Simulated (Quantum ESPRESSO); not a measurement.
## Relaxation of cell and atoms of PtB$_{2}$ (part 1 of 4)

The run: relaxation of cell and atoms of PtB$_{2}$ (6 atoms in the cell). Method and program: Kohn-Sham DFT of a periodic cell, PBE with rVV10, GBRV 1.5 PBEsol, no spin polarisation (Quantum ESPRESSO 7.5).

The structure was made by swapping elements on the sites of another compound; it need not be a known phase.

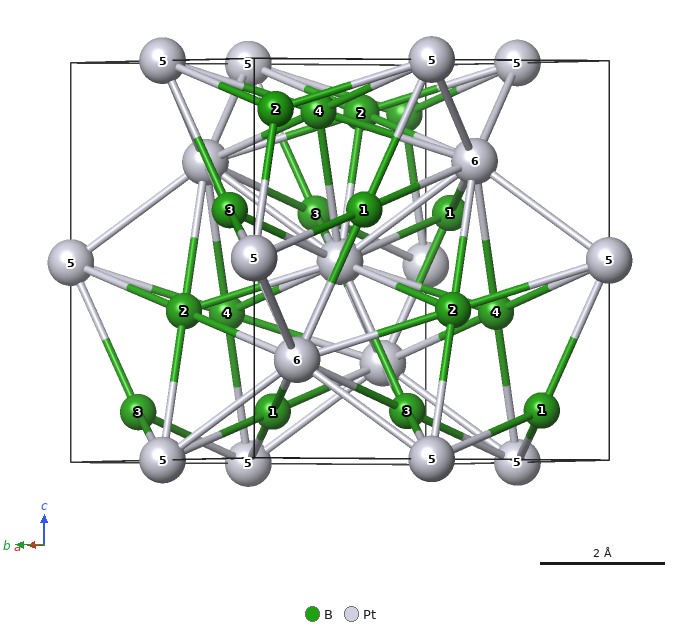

Figure 1. The structure (ball-and-stick view of the cell 4 times as large as that of the calculation, set on its symmetry axes, seen at an oblique angle; atoms are numbered from 1 in the order of the input). An atom can appear more than once, as a periodic image.

### Input file
```
&CONTROL
  calculation = 'vc-relax'
  prefix = 'pwscf'
  outdir = './tmp'
  pseudo_dir = './pseudo'
  tprnfor = .true.
  tstress = .true.
  disk_io = 'low'
  nstep = 40
  forc_conv_thr = 0.0004
  etot_conv_thr = 1d-05
/
&SYSTEM
  ibrav = 0
  nat = 6
  ntyp = 2
  ecutwfc = 45
  ecutrho = 360
  nbnd = 31
  input_dft = 'sla+pw+pbx+pbc+vv10'
  occupations = 'smearing'
  smearing = 'gaussian'
  degauss = 0.00734986
/
&ELECTRONS
  conv_thr = 1.2d-09
  electron_maxstep = 120
  mixing_beta = 0.5
/
&IONS
  ion_dynamics = 'bfgs'
/
&CELL
  cell_dynamics = 'bfgs'
  press = 0
  press_conv_thr = 0.3
/
ATOMIC_SPECIES
B     10.8100 b_pbesol_v1.4.uspp.F.UPF
Pt   195.0840 pt_pbesol_v1.4.uspp.F.UPF
CELL_PARAMETERS angstrom
   0.0000000000    3.2343448700    3.2343448700
   3.2343448700    0.0000000000    3.2343448700
   3.2343448700    3.2343448700    0.0000000000
ATOMIC_POSITIONS crystal
B      0.1250000000    0.1250000000    0.1250000000
B      0.6250000000    0.1250000000    0.1250000000
B      0.1250000000    0.1250000000    0.6250000000
B      0.1250000000    0.6250000000    0.1250000000
Pt     0.5000000000    0.5000000000    0.5000000000
Pt     0.7500000000    0.7500000000    0.7500000000
K_POINTS automatic
4 4 4 0 0 0
```

Machine: 1 thread of Intel Xeon (Granite Rapids), 16 GiB of memory available, shared host.

Command:
```bash
OMP_NUM_THREADS=1 pw.x -in pw.in > pw.out
```

### The program's output
```
This program is part of the open-source Quantum ESPRESSO suite
     for quantum simulation of materials; please cite
         "P. Giannozzi et al., J. Phys.:Condens. Matter 21 395502 (2009);
         "P. Giannozzi et al., J. Phys.:Condens. Matter 29 465901 (2017);
         "P. Giannozzi et al., J. Chem. Phys. 152 154105 (2020);
          URL
     in publications or presentations arising from this work. More details at

     IMPORTANT: XC functional enforced from input :
     Exchange-correlation= SLA+PW+PBX+PBC+VV10
                           (   1   4   3   4  26   0   0)
     Any further DFT definition will be discarded
     Please, verify this is what you really want

     Message from routine setup:
     using ibrav=0 with symmetry is DISCOURAGED, use correct ibrav instead

     G-vector sticks info
     --------------------
     sticks:   dense  smooth     PW     G-vecs:    dense   smooth      PW
     Sum        1843     925    271                52393    18643    2975

     Using Slab Decomposition

     bravais-lattice index     =            0
     lattice parameter (alat)  =       8.6437  a.u.
     unit-cell volume          =     456.6522 (a.u.)^3
     number of atoms/cell      =            6
     number of atomic types    =            2
     number of electrons       =        44.00
     number of Kohn-Sham states=           31
     kinetic-energy cutoff     =      45.0000  Ry
     charge density cutoff     =     360.0000  Ry
     scf convergence threshold =      1.2E-09
     mixing beta               =       0.5000
     number of iterations used =            8  plain     mixing
     energy convergence thresh.=      1.0E-05
     force convergence thresh. =      4.0E-04
     press convergence thresh. =      3.0E-01
     Exchange-correlation= SLA+PW+PBX+PBC+VV10
                           (   1   4   3   4  26   0   0)
     nstep                     =           40

     celldm(1)=   8.643710  celldm(2)=   0.000000  celldm(3)=   0.000000
     celldm(4)=   0.000000  celldm(5)=   0.000000  celldm(6)=   0.000000

     crystal axes: (cart. coord. in units of alat)
               a(1) = (   0.000000   0.707107   0.707107 )
               a(2) = (   0.707107   0.000000   0.707107 )
               a(3) = (   0.707107   0.707107   0.000000 )

     reciprocal axes: (cart. coord. in units 2 pi/alat)
               b(1) = ( -0.707107  0.707107  0.707107 )
               b(2) = (  0.707107 -0.707107  0.707107 )
               b(3) = (  0.707107  0.707107 -0.707107 )

     PseudoPot. # 1 for B  read from file:
     b_pbesol_v1.4.uspp.F.UPF
     Pseudo is Ultrasoft + core correction, Zval =  3.0
     Generated by new atomic code, or converted to UPF format
     Using radial grid of  781 points,  4 beta functions with:
                l(1) =   0
                l(2) =   0
                l(3) =   1
                l(4) =   1
     Q(r) pseudized with  8 coefficients,  rinner =    1.100   1.100   1.100

     PseudoPot. # 2 for Pt read from file:
     pt_pbesol_v1.4.uspp.F.UPF
     Pseudo is Ultrasoft + core correction, Zval = 16.0
     Generated by new atomic code, or converted to UPF format
     Using radial grid of  985 points,  6 beta functions with:
                l(1) =   0
                l(2) =   0
                l(3) =   1
                l(4) =   1
                l(5) =   2
                l(6) =   2
     Q(r) pseudized with  8 coefficients,  rinner =    1.300   1.300   1.300
                                                       1.300   1.300

     atomic species   valence    mass     pseudopotential
     B                 3.00    10.81000     B ( 1.00)
     Pt               16.00   195.08400     Pt( 1.00)

     48 Sym. Ops., with inversion, found (24 have fractional translation)

   Cartesian axes

     site n.     atom                  positions (alat units)
         1        B      tau(   1) = (   0.1767767   0.1767767   0.1767767  )
         2        B      tau(   2) = (   0.1767767   0.5303301   0.5303301  )
         3        B      tau(   3) = (   0.5303301   0.5303301   0.1767767  )
         4        B      tau(   4) = (   0.5303301   0.1767767   0.5303301  )
         5        Pt     tau(   5) = (   0.7071068   0.7071068   0.7071068  )
         6        Pt     tau(   6) = (   1.0606602   1.0606602   1.0606602  )

     number of k points=     8  Gaussian smearing, width (Ry)=  0.0073
                       cart. coord. in units 2pi/alat
        k(    1) = (   0.0000000   0.0000000   0.0000000), wk =   0.0312500
        k(    2) = (   0.1767767   0.1767767  -0.1767767), wk =   0.2500000
        k(    3) = (  -0.3535534  -0.3535534   0.3535534), wk =   0.1250000
        k(    4) = (   0.3535534   0.0000000   0.0000000), wk =   0.1875000
        k(    5) = (  -0.1767767  -0.5303301   0.5303301), wk =   0.7500000
        k(    6) = (   0.0000000  -0.3535534   0.3535534), wk =   0.3750000
        k(    7) = (  -0.7071068   0.0000000   0.0000000), wk =   0.0937500
        k(    8) = (  -0.7071068   0.3535534   0.0000000), wk =   0.1875000

     Dense  grid:    52393 G-vectors     FFT dimensions: (  60,  60,  60)

     Smooth grid:    18643 G-vectors     FFT dimensions: (  40,  40,  40)

     Initial potential from superposition of free atoms

     starting charge      42.9988, renormalised to      44.0000

     negative rho (up, down):  3.738E-01 0.000E+00

Carrying out rVV10 run using the following parameters:
Nqs =      20    Nr_points =    1024   r_max =   100.000
b_value =  6.30000    beta =  0.00901
     q_mesh =  0.00010000  0.00030000  0.00058939  0.00100810
               0.00161396  0.00249058  0.00375900  0.00559430
               0.00824984  0.01209221  0.01765183  0.02569619
               0.03733578  0.05417739  0.07854596  0.11380545
               0.16482331  0.23864234  0.34545298  0.50000000

Gradients computed in Reciprocal space

     Starting wfcs are   40 randomized atomic wfcs

     Self-consistent Calculation

     iteration #  1     ecut=    45.00 Ry     beta= 0.50
     Davidson diagonalization with overlap
     ethr =  1.00E-02,  avg # of iterations =  2.0

     negative rho (up, down):  3.399E-01 0.000E+00

     total energy              =    -441.20290129 Ry
     estimated scf accuracy    <       9.50878454 Ry

     iteration #  2     ecut=    45.00 Ry     beta= 0.50
     Davidson diagonalization with overlap
     ethr =  1.00E-02,  avg # of iterations =  3.0

     negative rho (up, down):  3.510E-01 0.000E+00

     total energy              =    -445.73358421 Ry
     estimated scf accuracy    <      12.82339910 Ry

     iteration #  3     ecut=    45.00 Ry     beta= 0.50
     Davidson diagonalization with overlap
     ethr =  1.00E-02,  avg # of iterations =  2.0

     negative rho (up, down):  3.559E-01 0.000E+00

     total energy              =    -446.20692708 Ry
     estimated scf accuracy    <       1.43136215 Ry

     iteration #  4     ecut=    45.00 Ry     beta= 0.50
     Davidson diagonalization with overlap
     ethr =  3.25E-03,  avg # of iterations =  3.0

     negative rho (up, down):  3.520E-01 0.000E+00

     total energy              =    -446.49358931 Ry
     estimated scf accuracy    <       0.09181991 Ry

     iteration #  5     ecut=    45.00 Ry     beta= 0.50
     Davidson diagonalization with overlap
     ethr =  2.09E-04,  avg # of iterations =  3.8

     negative rho (up, down):  3.539E-01 0.000E+00

     total energy              =    -446.51914127 Ry
     estimated scf accuracy    <       0.01451194 Ry

     iteration #  6     ecut=    45.00 Ry     beta= 0.50
     Davidson diagonalization with overlap
     ethr =  3.30E-05,  avg # of iterations =  2.5

     negative rho (up, down):  3.541E-01 0.000E+00

     total energy              =    -446.51985599 Ry
     estimated scf accuracy    <       0.00264473 Ry

     iteration #  7     ecut=    45.00 Ry     beta= 0.50
     Davidson diagonalization with overlap
     ethr =  6.01E-06,  avg # of iterations =  5.5

     negative rho (up, down):  3.542E-01 0.000E+00

     total energy              =    -446.51991658 Ry
     estimated scf accuracy    <       0.00037296 Ry

     iteration #  8     ecut=    45.00 Ry     beta= 0.50
     Davidson diagonalization with overlap
     ethr =  8.48E-07,  avg # of iterations =  2.6

     negative rho (up, down):  3.543E-01 0.000E+00

     total energy              =    -446.51998136 Ry
     estimated scf accuracy    <       0.00000052 Ry

     iteration #  9     ecut=    45.00 Ry     beta= 0.50
     Davidson diagonalization with overlap
     ethr =  1.19E-09,  avg # of iterations =  5.5

     negative rho (up, down):  3.544E-01 0.000E+00

     total energy              =    -446.51998294 Ry
     estimated scf accuracy    <       0.00000126 Ry

     iteration # 10     ecut=    45.00 Ry     beta= 0.50
     Davidson diagonalization with overlap
     ethr =  1.19E-09,  avg # of iterations =  2.0

     negative rho (up, down):  3.544E-01 0.000E+00

     total energy              =    -446.51998292 Ry
     estimated scf accuracy    <       0.00000024 Ry

     iteration # 11     ecut=    45.00 Ry     beta= 0.50
     Davidson diagonalization with overlap
     ethr =  5.40E-10,  avg # of iterations =  2.0

     negative rho (up, down):  3.544E-01 0.000E+00

     total energy              =    -446.51998297 Ry
     estimated scf accuracy    <       0.00000002 Ry

     iteration # 12     ecut=    45.00 Ry     beta= 0.50
     Davidson diagonalization with overlap
     ethr =  4.00E-11,  avg # of iterations =  1.4

     negative rho (up, down):  3.544E-01 0.000E+00

     End of self-consistent calculation

          k = 0.0000 0.0000 0.0000 (  2277 PWs)   bands (ev):

   -38.3055 -38.3055 -38.3055 -38.1856 -38.1856 -38.1856   1.4553   8.4357
     8.6051   8.6051   9.0339   9.0339   9.0339   9.0710   9.0710   9.0710
    12.9635  12.9635  13.8224  13.8224  13.8224  13.9488  15.5393  15.5393
    15.5393  17.6432  17.6432  19.7173  19.7174  19.7174  21.3109

          k = 0.1768 0.1768-0.1768 (  2328 PWs)   bands (ev):

   -38.3110 -38.3110 -38.3015 -38.1902 -38.1801 -38.1801   2.0766   6.3617
     8.0348   8.0348   8.3677   9.2701   9.2701   9.8579   9.8579  10.6352
    12.8367  12.8367  13.4300  14.2392  14.2392  14.4925  14.7639  14.7639
    16.4168  16.5969  16.5969  19.0259  20.0303  20.0303  21.3865

          k =-0.3536-0.3536 0.3536 (  2332 PWs)   bands (ev):

   -38.3161 -38.3161 -38.2972 -38.1951 -38.1751 -38.1751   3.4169   4.3182
     7.7544   7.7544   8.5452   9.5403   9.5403  10.0487  10.5290  10.5290
    12.4215  12.4215  13.0165  13.7917  13.7917  14.8674  14.8674  16.5904
    17.4805  17.4805  17.6777  17.6889  17.6889  17.8013  21.4324

          k = 0.3536 0.0000 0.0000 (  2333 PWs)   bands (ev):

   -38.3169 -38.3169 -38.2883 -38.2035 -38.1743 -38.1743   2.2733   6.1309
     7.8267   8.4579   8.4579   8.9930   9.1901   9.8366   9.8366  10.6861
    12.3115  12.8778  13.6943  13.6943  13.9750  14.5357  14.9254  14.9254
    15.6026  17.2743  17.7646  19.8086  19.9277  20.7028  20.7028

          k =-0.1768-0.5303 0.5303 (  2327 PWs)   bands (ev):

   -38.3253 -38.3216 -38.2734 -38.2188 -38.1697 -38.1662   3.4680   4.8777
     6.5754   8.0017   8.6099   9.7293   9.9140  10.1844  10.3381  10.7435
    11.7996  12.1334  12.7344  13.0461  13.5289  14.7158  15.3648  15.8965
    17.4726  17.6838  18.0115  18.1710  19.3314  20.4068  20.9722

          k = 0.0000-0.3536 0.3536 (  2325 PWs)   bands (ev):

   -38.3241 -38.3161 -38.2838 -38.2081 -38.1751 -38.1674   3.0010   5.4479
     6.4575   7.7902   9.2171   9.5580   9.9066  10.0123  10.2815  10.7992
    11.6875  12.7782  13.0122  13.4277  13.5253  14.2459  15.0760  16.0931
    16.2033  17.4001  18.3251  19.1835  19.4329  19.7660  20.4186

          k =-0.7071 0.0000 0.0000 (  2346 PWs)   bands (ev):

   -38.3267 -38.3267 -38.2463 -38.2463 -38.1646 -38.1646   4.1741   4.1741
     7.7305   7.7305   8.2925   8.2925  10.3658  10.3658  10.7046  10.7046
    11.9458  11.9458  12.3127  12.3127  13.4941  13.4941  17.1965  17.1965
    18.3279  18.3279  18.3412  18.3412  18.3751  18.3751  21.0731

          k =-0.7071 0.3536 0.0000 (  2328 PWs)   bands (ev):

   -38.3268 -38.3268 -38.2461 -38.2461 -38.1647 -38.1647   4.3343   4.3343
     6.7242   6.7242   9.2904   9.2904  10.3465  10.3465  10.8825  10.8825
    11.7602  11.7602  12.1635  12.1635  14.3245  14.3245  15.9201  15.9201
    17.3417  17.3417  17.9783  17.9783  21.0321  21.2948  21.2950

     the Fermi energy is    14.7697 ev

!    total energy              =    -446.51998297 Ry
     estimated scf accuracy    <          1.2E-10 Ry
     smearing contrib. (-TS)   =      -0.00246645 Ry
     internal energy E=F+TS    =    -446.51751652 Ry

     The total energy is F=E-TS. E is the sum of the following terms:
     one-electron contribution =    -107.61987985 Ry
     hartree contribution      =      82.49832490 Ry
     xc contribution           =    -124.73306383 Ry
     ewald contribution        =    -296.66289774 Ry

     convergence has been achieved in  12 iterations

     negative rho (up, down):  3.544E-01 0.000E+00

     Forces acting on atoms (cartesian axes, Ry/au):

     atom    1 type  1   force =     0.00000000   -0.00000000    0.00000000
     atom    2 type  1   force =     0.00000000    0.00000000   -0.00000000
     atom    3 type  1   force =     0.00000000    0.00000000   -0.00000000
     atom    4 type  1   force =    -0.00000000   -0.00000000    0.00000000
     atom    5 type  2   force =    -0.00000000   -0.00000000    0.00000000
     atom    6 type  2   force =     0.00000000    0.00000000   -0.00000000

     Total force =     0.000000     Total SCF correction =     0.000000

     Computing stress (Cartesian axis) and pressure

     negative rho (up, down):  3.544E-01 0.000E+00
          total   stress  (Ry/bohr**3)                   (kbar)     P=     -314.32
  -0.00213669  -0.00000000  -0.00000000         -314.32       -0.00       -0.00
  -0.00000000  -0.00213669  -0.00000000           -0.00     -314.32       -0.00
  -0.00000000  -0.00000000  -0.00213669           -0.00       -0.00     -314.32

     BFGS Geometry Optimization
     Energy error            =      1.8E-01 Ry
     Gradient error          =      2.5E-30 Ry/Bohr
     Cell gradient error     =      3.1E+02 kbar

     number of scf cycles    =   1
     number of bfgs steps    =   0

     enthalpy           new  =    -446.5199829706 Ry

     new trust radius        =       0.2282990806 bohr
     new conv_thr            =       0.0000000012 Ry

     new unit-cell volume =    387.31236 a.u.^3 (    57.39377 Ang^3 )
     density =     12.53953 g/cm^3

CELL_PARAMETERS (angstrom)
  -0.000000000   3.061575120   3.061575120
   3.061575120  -0.000000000   3.061575120
   3.061575120   3.061575120  -0.000000000
```

The Quantum ESPRESSO run behind this (6 atoms in its input) took 81 s of wall time on one thread of Intel Xeon 6975P-C (Granite Rapids). The machine was shared with other jobs, which can slow a run.
